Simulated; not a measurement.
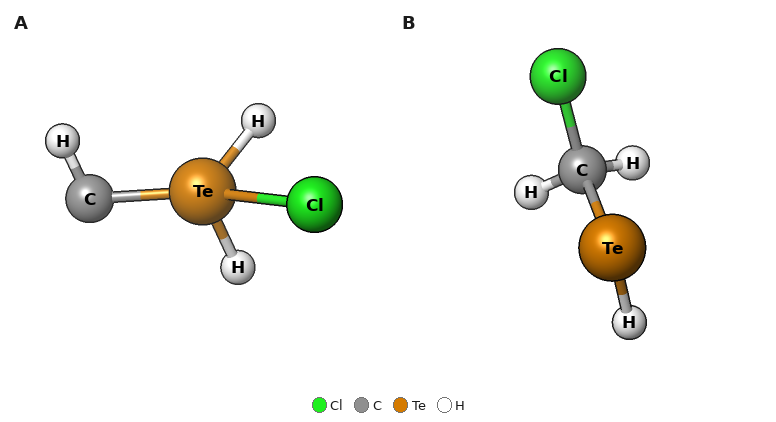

2 stationary structures of one formula. Geometries: PBE0-D4/def2-TZVP. Electronic energies: RHF-CCSD(T) (frozen core)/def2-TZVPP, without zero-point energy. No frequency run is at hand to confirm each as a minimum.

> Rank them by energy, lowest first.

B is lowest (Cs); A lies 118.1 kcal/mol above it (C1).

Give E(B) − E(A) in kcal/mol at these levels too: PBE0-D4/def2-TZVP; PBE-D4/def2-TZVPP; RHF-CCSD(T) (frozen core)/def2-TZVPP; PBE0-D4/def2-TZVPP; r2SCAN-D4/def2-TZVPP; B3LYP-D4/def2-TZVPP; ωB97M-V/def2-TZVPP.

| level | E(B) − E(A) (kcal/mol) |
| --- | --- |
| PBE0-D4/def2-TZVP | −119.0 |
| PBE-D4/def2-TZVPP | −109.2 |
| RHF-CCSD(T) (frozen core)/def2-TZVPP | −118.1 |
| PBE0-D4/def2-TZVPP | −119.1 |
| r2SCAN-D4/def2-TZVPP | −113.2 |
| B3LYP-D4/def2-TZVPP | −115.9 |
| ωB97M-V/def2-TZVPP | −124.7 |

Run times: 14 timed runs behind this (inputs of 6 atoms) took 2 to 77 s of wall time each (median 4.5 s), on 2 threads of Arm Neoverse V2. The hosts were shared, and the program was a development build.
